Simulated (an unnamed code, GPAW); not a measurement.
# A 6-layer slab of Pd(111): converging a work function, part 2 of 3

Wanted: a convergence study on the slab a 6-layer slab of Pd(111).

GPAW 26.7.0 and the unnamed code; unnamed-code plane waves; slab in vacuum with a dipole correction, relaxation (the session's first sound run).

So far: Set-up; Relaxation.

### 2. Relaxation (continued)

The valence density, planar mean oscillates, so the rows of the table below give means over windows of 2.34 Å about each position, cut where the curve ends. Its maxima inside the range that stand out by 2 % of the span (Å: e/Å³): 9.1: 2.53, 11.3: 2.56, 13.4: 2.55, 15.8: 2.56, 18.1: 2.56, 20.5: 2.53. Its minima: 10.1: 0.267, 12.4: 0.268, 14.6: 0.242, 17.0: 0.242, 19.3: 0.242.

Valence density, planar mean against z; means over each step:

```tsv
z (Å)	valence density, planar mean (e/Å³)
3.51	3.0e-6
5.85	0.00161
8.19	0.935
10.53	1.24
12.87	1.22
15.21	1.19
17.55	1.19
19.89	1.18
22.23	0.0860
24.57	1.1e-4
```

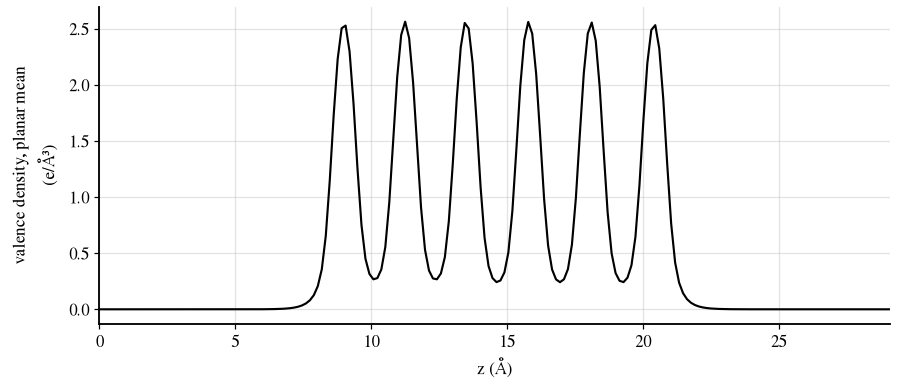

Valence density, planar mean against z.

The relaxation lowered the energy of the cell by 0.0285 eV.

### 3. The slab's potential

With the geometry fixed, the planar mean of the potential gives the vacuum level on each side.

This step: GPAW, PAW setups; slab in vacuum (GPAW 26.7.0).

run.py

```python
import json
import numpy as np
from ase import Atoms
from gpaw import GPAW, PW

slab = Atoms(
    ['Pd', 'Pd', 'Pd', 'Pd', 'Pd', 'Pd'],
    positions=[
        [1.37532, 0.79404, 9.00000],
        [2.75065, 1.58809, 11.24589],
        [0.00000, 0.00000, 13.49179],
        [1.37532, 0.79404, 15.79967],
        [2.75065, 1.58809, 18.10375],
        [0.00000, 0.00000, 20.41363]],
    cell=[[2.75065, 0.0, 0.0], [1.37532, 2.38213, 0.0], [0.0, 0.0, 29.22946]],
    pbc=[True, True, False])

slab.calc = GPAW(mode=PW(400), xc='PBE', kpts={'size': (13, 13, 1), 'gamma': True},
                 occupations={'name': 'fermi-dirac', 'width': 0.1}, nbands='140%',
                 convergence={'density': 1e-05}, maxiter=200,
                 poissonsolver={'dipolelayer': 'xy'},
                 symmetry={'tolerance': 1e-3}, txt='slab.txt')
result = {}
energy = slab.get_potential_energy()
fermi = slab.calc.get_fermi_level()
v = slab.calc.get_electrostatic_potential().mean((0, 1)) - fermi
n = slab.calc.get_pseudo_density().mean((0, 1))
L = slab.cell[2, 2]
z = np.arange(len(v)) * L / len(v)
low, high = slab.positions[:, 2].min(), slab.positions[:, 2].max()
below, above = np.interp([low - 6.8, high + 6.8], z, v)
slopes = [np.interp(x, z, np.gradient(v, z)) for x in (low - 6.8, high + 6.8)]
eps = np.array([[slab.calc.get_eigenvalues(k, s) for k in range(len(slab.calc.get_ibz_k_points()))]
                for s in range(slab.calc.get_number_of_spins())]) - fermi
top, bottom = eps[eps < 0].max(), eps[eps > 0].min()
dipole = slab.get_dipole_moment()[2]
print(f'energy {energy:.4f} eV, Fermi level {fermi:.4f} eV, dipole {dipole:.5f} e A')
print(f'potential 6.8 A off the faces, from the Fermi level: lower {below:.4f} eV, upper {above:.4f} eV')
print(f'slope of the potential there: lower {slopes[0]:.5f}, upper {slopes[1]:.5f} eV/A')
print(f'nearest levels on the mesh: {top:.4f} and {bottom:.4f} eV')
print('magnetic moment', round(slab.get_magnetic_moment(), 3))
result.update(energy=energy, fermi=fermi, dipole=dipole, below=below, above=above, slopes=slopes, edges=[top, bottom],
              z=z.tolist(), v=v.tolist(), n=n.tolist(), positions=slab.positions.tolist(),
              forces=slab.get_forces(apply_constraint=False).tolist(), moments=slab.get_magnetic_moments().tolist())
json.dump(result, open('result.json', 'w'))
```

The run is started by

```
$ OMP_NUM_THREADS=1 OPENBLAS_NUM_THREADS=1 python run.py
```

Numbers of over 12 decimals in the logs are rounded to 6 here.

Log:

```text
energy -21.9466 eV, Fermi level 1.5724 eV, dipole -0.00137 e A
potential 6.8 A off the faces, from the Fermi level: lower 5.2315 eV, upper 5.2601 eV
slope of the potential there: lower -0.00013, upper -0.00020 eV/A
nearest levels on the mesh: -0.0164 and 0.0068 eV
magnetic moment 0.0
```

Numbers from this step:

```yaml
dipole_along_the_normal: -0.001372 e·Å
levels_nearest_the_fermi_level_on_the_mesh: -0.01643, 0.006831 eV from the Fermi level
upper_work_function: 5.260 eV
lower_work_function: 5.232 eV
```

The electrostatic potential energy of an electron (without an applied field's), less the Fermi level, planar mean oscillates, so the rows of the table below give means over windows of 2.27 Å about each position, cut where the curve ends. Its maxima inside the range that stand out by 2 % of the span (Å: eV): 10.1: 0.775, 12.3: 0.622, 14.6: 1.08, 17.0: 1.05, 19.3: 1.33. Its minima: 9.0: -23.1, 11.3: -23.3, 13.5: -23.2, 15.8: -23.3, 18.1: -23.2, 20.5: -22.9.

Table of electrostatic potential energy of an electron (without an applied field's), less the Fermi level, planar mean by z; means over each step:

```tsv
z (Å)	electrostatic potential energy of an electron (without an applied field's), less the Fermi level, planar mean (eV)
1.14	5.23
3.41	5.23
5.68	5.21
7.95	-3.20
10.22	-9.56
12.49	-9.69
14.76	-8.94
17.03	-8.95
19.30	-8.72
21.57	-1.97
23.84	5.24
26.11	5.26
28.38	5.26
```

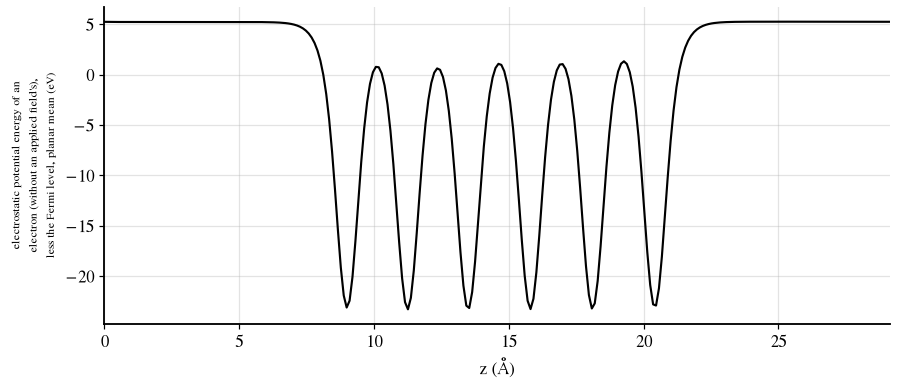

Electrostatic potential energy of an electron (without an applied field's), less the Fermi level, planar mean against z.

The pseudo valence density, planar mean oscillates, so the rows of the table below give means over windows of 2.17 Å about each position, cut where the curve ends. Its maxima inside the range that stand out by 2 % of the span (Å: e/Å³): 9.1: 2.62, 11.3: 2.77, 13.4: 2.70, 15.8: 2.77, 18.2: 2.66, 20.4: 2.69. Its minima: 10.2: 0.266, 12.3: 0.264, 14.7: 0.247, 16.9: 0.246, 19.3: 0.241.

Pseudo valence density, planar mean against z; means over each step:

```tsv
z (Å)	pseudo valence density, planar mean (e/Å³)
3.25	0
5.42	4.5e-4
7.59	0.234
9.77	1.07
11.93	1.09
14.11	1.07
16.27	1.09
18.45	1.10
20.62	1.08
22.79	0.0125
24.95	3.3e-5
```

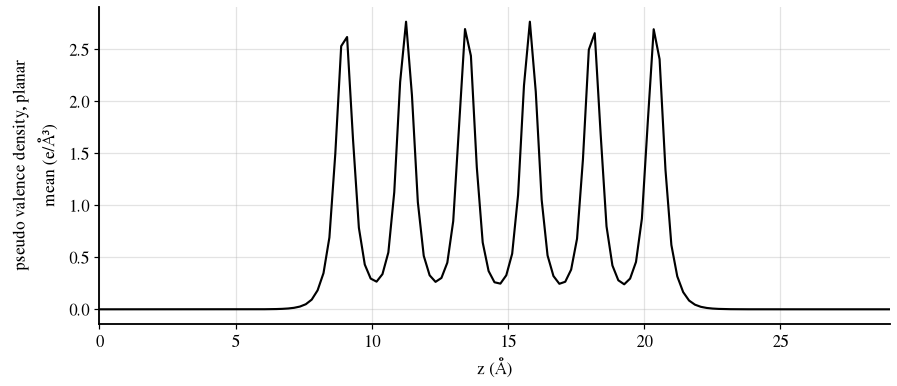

Pseudo valence density, planar mean, plotted against z.

Force by atom:

```tsv
atom	x (eV/Å)	y (eV/Å)	z (eV/Å)	size
Pd1	0.000	0.000	-0.351	0.351
Pd2	0.000	0.000	0.057	0.057
Pd3	0.000	0.000	0.291	0.291
Pd4	0.000	0.000	0.000	0.000
Pd5	0.000	0.000	-0.005	0.005
Pd6	0.000	0.000	0.006	0.006
```

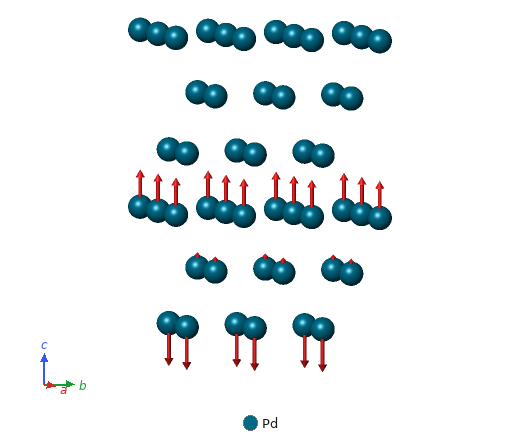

Force as arrows, the longest 0.351 eV/Å. 2×3×1 cells are drawn. Some periodic images of atoms are drawn too.

The potential is flat to 2.0e-4 eV/Å where it is read, so the vacuum is wide enough. The geometry is the other program's minimum; here the largest force on a free atom is 0.0058 eV/Å.

### 4. Cutoff 200

The cutoff limits how sharply the smooth valence waves can vary, which tells mostly near the atoms.

Changes to run.py since step 3:

```diff
@@ -17,3 +17,3 @@
 
-slab.calc = GPAW(mode=PW(400), xc='PBE', kpts={'size': (13, 13, 1), 'gamma': True},
+slab.calc = GPAW(mode=PW(200), xc='PBE', kpts={'size': (13, 13, 1), 'gamma': True},
                  occupations={'name': 'fermi-dirac', 'width': 0.1}, nbands='140%',
```

Log:

```text
energy -18.5098 eV, Fermi level 1.5893 eV, dipole -0.00098 e A
potential 6.8 A off the faces, from the Fermi level: lower 5.2618 eV, upper 5.3019 eV
slope of the potential there: lower 0.00071, upper 0.00173 eV/A
nearest levels on the mesh: -0.0125 and 0.0104 eV
magnetic moment 0.0
```

The run finished. A setting was moved off its sound value on purpose, so it serves as a test and not as the result.

The fault put into the input: a cutoff under that of the base run: the energy of the cell lies 3.4 eV from the base value (ecut = 200).

Side by side:

```tsv
quantity	this run	sound run	difference
upper work function (eV)	5.3019	5.2601	0.0419
lower work function (eV)	5.2618	5.2315	0.0303
```

The two runs differ clearly in the upper work function: 5.30 eV against 5.26 eV.

### 5. Cutoff 300

The cutoff limits how sharply the smooth valence waves can vary, which tells mostly near the atoms.

Changes to run.py since step 4:

```diff
@@ -17,3 +17,3 @@
 
-slab.calc = GPAW(mode=PW(200), xc='PBE', kpts={'size': (13, 13, 1), 'gamma': True},
+slab.calc = GPAW(mode=PW(300), xc='PBE', kpts={'size': (13, 13, 1), 'gamma': True},
                  occupations={'name': 'fermi-dirac', 'width': 0.1}, nbands='140%',
```

Log:

```text
energy -20.5482 eV, Fermi level 1.5754 eV, dipole -0.00131 e A
potential 6.8 A off the faces, from the Fermi level: lower 5.2484 eV, upper 5.2787 eV
slope of the potential there: lower -0.00032, upper 0.00024 eV/A
nearest levels on the mesh: -0.0151 and 0.0071 eV
magnetic moment 0.0
```

The run finished. A setting was moved off its sound value on purpose, so it serves as a test and not as the result.

The fault put into the input: a cutoff under that of the base run: the energy of the cell lies 1.4 eV from the base value (ecut = 300).

The two runs compared:

```tsv
quantity	this run	sound run	difference
upper work function (eV)	5.2787	5.2601	0.0186
lower work function (eV)	5.2484	5.2315	0.0169
```

### 6. Cutoff 700: ecut = 700

The cutoff limits how sharply the smooth valence waves can vary, which tells mostly near the atoms.

Changes to run.py since step 5:

```diff
@@ -17,3 +17,3 @@
 
-slab.calc = GPAW(mode=PW(300), xc='PBE', kpts={'size': (13, 13, 1), 'gamma': True},
+slab.calc = GPAW(mode=PW(700), xc='PBE', kpts={'size': (13, 13, 1), 'gamma': True},
                  occupations={'name': 'fermi-dirac', 'width': 0.1}, nbands='140%',
```

Log:

```text
energy -22.1906 eV, Fermi level 1.5698 eV, dipole -0.00132 e A
potential 6.8 A off the faces, from the Fermi level: lower 5.2285 eV, upper 5.2600 eV
slope of the potential there: lower 0.00021, upper -0.00002 eV/A
nearest levels on the mesh: -0.0163 and 0.0065 eV
magnetic moment 0.0
```

This step gave:

| Item | Value |
| --- | --- |
| dipole along the normal | -0.001318 e·Å |
| levels nearest the Fermi level on the mesh | -0.01634, 0.006484 eV from the Fermi level |
| lower work function | 5.228 eV |

The electrostatic potential energy of an electron (without an applied field's), less the Fermi level, planar mean oscillates, so the rows of the table below give means over windows of 2.27 Å about each position, cut where the curve ends. Its maxima inside the range that stand out by 2 % of the span (Å: eV): 10.1: 0.803, 12.3: 0.626, 14.6: 1.08, 17.0: 1.09, 19.2: 1.32. Its minima: 8.9: -22.7, 11.3: -23.2, 13.5: -23.3, 15.8: -23.2, 18.1: -23.2, 20.4: -23.0.

Electrostatic potential energy of an electron (without an applied field's), less the Fermi level, planar mean against z; means over each step:

```tsv
z (Å)	electrostatic potential energy of an electron (without an applied field's), less the Fermi level, planar mean (eV)
1.14	5.23
3.41	5.23
5.68	5.21
7.95	-3.19
10.22	-9.56
12.49	-9.67
14.76	-8.93
17.03	-8.94
19.30	-8.73
21.57	-1.97
23.84	5.24
26.11	5.26
28.38	5.26
```

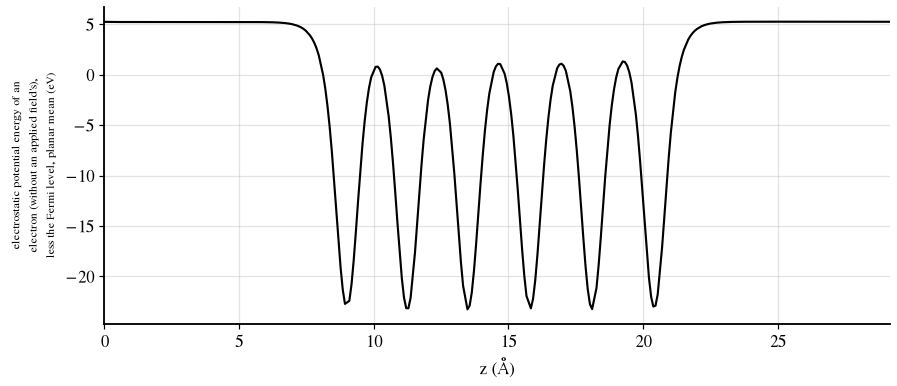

Electrostatic potential energy of an electron (without an applied field's), less the Fermi level, planar mean, plotted against z.

The pseudo valence density, planar mean oscillates, so the rows of the table below give means over windows of 2.27 Å about each position, cut where the curve ends. Its maxima inside the range that stand out by 2 % of the span (Å: e/Å³): 8.9: 2.69, 11.2: 2.74, 13.5: 2.77, 15.8: 2.73, 18.0: 2.67, 20.5: 2.72. Its minima: 10.1: 0.269, 12.3: 0.264, 14.6: 0.242, 16.9: 0.246, 19.3: 0.246.

Table of pseudo valence density, planar mean by z; means over each step:

```tsv
z (Å)	pseudo valence density, planar mean (e/Å³)
3.41	0
5.68	9.5e-4
7.95	0.630
10.22	1.10
12.49	1.10
14.76	1.03
17.03	1.04
19.30	1.03
21.57	0.518
23.84	7.3e-4
26.11	0
```

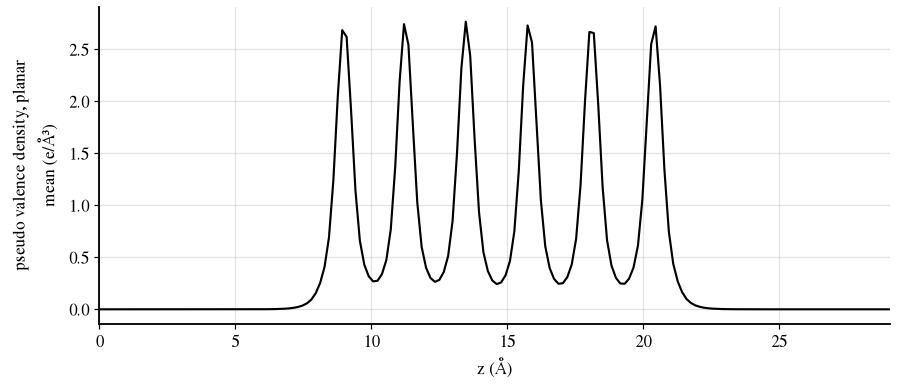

Pseudo valence density, planar mean against z.

Force by atom:

```tsv
atom	x (eV/Å)	y (eV/Å)	z (eV/Å)	size
Pd1	0.000	0.000	-0.344	0.344
Pd2	0.000	0.000	0.056	0.056
Pd3	0.000	0.000	0.288	0.288
Pd4	0.000	0.000	-0.002	0.002
Pd5	0.000	0.000	-0.007	0.007
Pd6	0.000	0.000	0.000	0.000
```

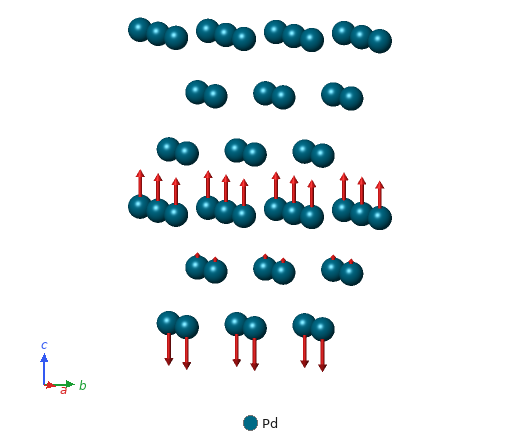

Force as arrows, the longest 0.344 eV/Å. 2×3×1 cells are drawn. Some periodic images of atoms are drawn too.

The upper face's work function is 5.260 eV, against 5.260 eV in the first plane-wave PBE run at this geometry.

### 7. K mesh 4×4

The mesh in the plane samples the bands: a metal's Fermi level needs it dense, and band edges must lie on it.

Changes to run.py since step 6:

```diff
@@ -17,3 +17,3 @@
 
-slab.calc = GPAW(mode=PW(700), xc='PBE', kpts={'size': (13, 13, 1), 'gamma': True},
+slab.calc = GPAW(mode=PW(400), xc='PBE', kpts={'size': (4, 4, 1), 'gamma': True},
                  occupations={'name': 'fermi-dirac', 'width': 0.1}, nbands='140%',
```

Log:

```text
energy -22.6060 eV, Fermi level 1.7078 eV, dipole -0.00128 e A
potential 6.8 A off the faces, from the Fermi level: lower 5.0613 eV, upper 5.0868 eV
slope of the potential there: lower -0.00009, upper -0.00014 eV/A
nearest levels on the mesh: -0.0014 and 0.0731 eV
magnetic moment 0.0
```

The run finished with changed settings (kpts = [4, 4]); it serves as a test.

The two runs compared:

```tsv
quantity	this run	sound run	difference
upper work function (eV)	5.0868	5.2601	-0.173
lower work function (eV)	5.0613	5.2315	-0.170
```

One result that differs is the upper work function, 5.09 eV against 5.26 eV.

### 8. K mesh 8×8

The mesh in the plane samples the bands: a metal's Fermi level needs it dense, and band edges must lie on it.

Changes to run.py since step 7:

```diff
@@ -17,3 +17,3 @@
 
-slab.calc = GPAW(mode=PW(400), xc='PBE', kpts={'size': (4, 4, 1), 'gamma': True},
+slab.calc = GPAW(mode=PW(400), xc='PBE', kpts={'size': (8, 8, 1), 'gamma': True},
                  occupations={'name': 'fermi-dirac', 'width': 0.1}, nbands='140%',
```

Log:

```text
energy -21.9077 eV, Fermi level 1.6019 eV, dipole -0.00119 e A
potential 6.8 A off the faces, from the Fermi level: lower 5.1996 eV, upper 5.2228 eV
slope of the potential there: lower -0.00007, upper -0.00027 eV/A
nearest levels on the mesh: -0.0230 and 0.0202 eV
magnetic moment 0.0
```

The run finished with changed settings (kpts = [8, 8]); it serves as a test.

The two runs compared:

```tsv
quantity	this run	sound run	difference
upper work function (eV)	5.2228	5.2601	-0.0373
lower work function (eV)	5.1996	5.2315	-0.0319
```

The two runs differ clearly in the upper work function: 5.22 eV against 5.26 eV.

### 9. K mesh 20×20: kpts = [20, 20]

The mesh in the plane samples the bands: a metal's Fermi level needs it dense, and band edges must lie on it.

Changes to run.py since step 8:

```diff
@@ -17,3 +17,3 @@
 
-slab.calc = GPAW(mode=PW(400), xc='PBE', kpts={'size': (8, 8, 1), 'gamma': True},
+slab.calc = GPAW(mode=PW(400), xc='PBE', kpts={'size': (20, 20, 1), 'gamma': True},
                  occupations={'name': 'fermi-dirac', 'width': 0.1}, nbands='140%',
```

Log:

```text
energy -21.9312 eV, Fermi level 1.5789 eV, dipole -0.00133 e A
potential 6.8 A off the faces, from the Fermi level: lower 5.2178 eV, upper 5.2450 eV
slope of the potential there: lower -0.00012, upper -0.00023 eV/A
nearest levels on the mesh: -0.0075 and 0.0005 eV
magnetic moment 0.0
```

This step gave:

```
dipole along the normal                    : -0.001326 e·Å
levels nearest the Fermi level on the mesh : -0.007500, 5.35e-4 eV from the Fermi level
upper work function                        : 5.245 eV
lower work function                        : 5.218 eV
```

The electrostatic potential energy of an electron (without an applied field's), less the Fermi level, planar mean oscillates, so the rows of the table below give means over windows of 2.27 Å about each position, cut where the curve ends. Its maxima inside the range that stand out by 2 % of the span (Å: eV): 10.1: 0.771, 12.3: 0.624, 14.6: 1.07, 17.0: 1.05, 19.3: 1.32. Its minima: 9.0: -23.1, 11.3: -23.3, 13.5: -23.1, 15.8: -23.3, 18.1: -23.2, 20.5: -22.9.

The electrostatic potential energy of an electron (without an applied field's), less the Fermi level, planar mean by z; means over each step:

```tsv
z (Å)	electrostatic potential energy of an electron (without an applied field's), less the Fermi level, planar mean (eV)
1.14	5.22
3.41	5.22
5.68	5.19
7.95	-3.21
10.22	-9.55
12.49	-9.68
14.76	-8.93
17.03	-8.95
19.30	-8.72
21.57	-1.99
23.84	5.23
26.11	5.25
28.38	5.24
```

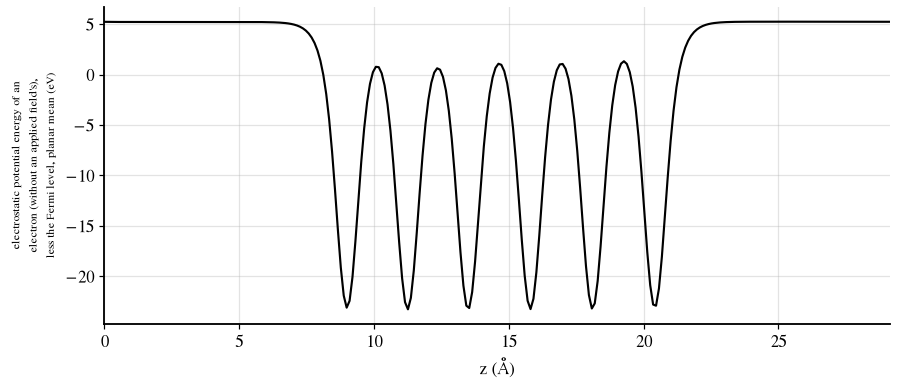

Electrostatic potential energy of an electron (without an applied field's), less the Fermi level, planar mean against z.

The upper face's work function is 5.245 eV, against 5.260 eV in the first plane-wave PBE run at this geometry.

(Part 2 of 3 ends here.)

[Logs are printed without paths, hosts, clocks, repeated set-up lines and the standing remarks that a program may print on its own settings, such as how far it seeks lower states.]

[Hosts, paths, dates, database ids (printed as entryN), source tags and the programs' standing remarks are cut or masked in the printed files.]
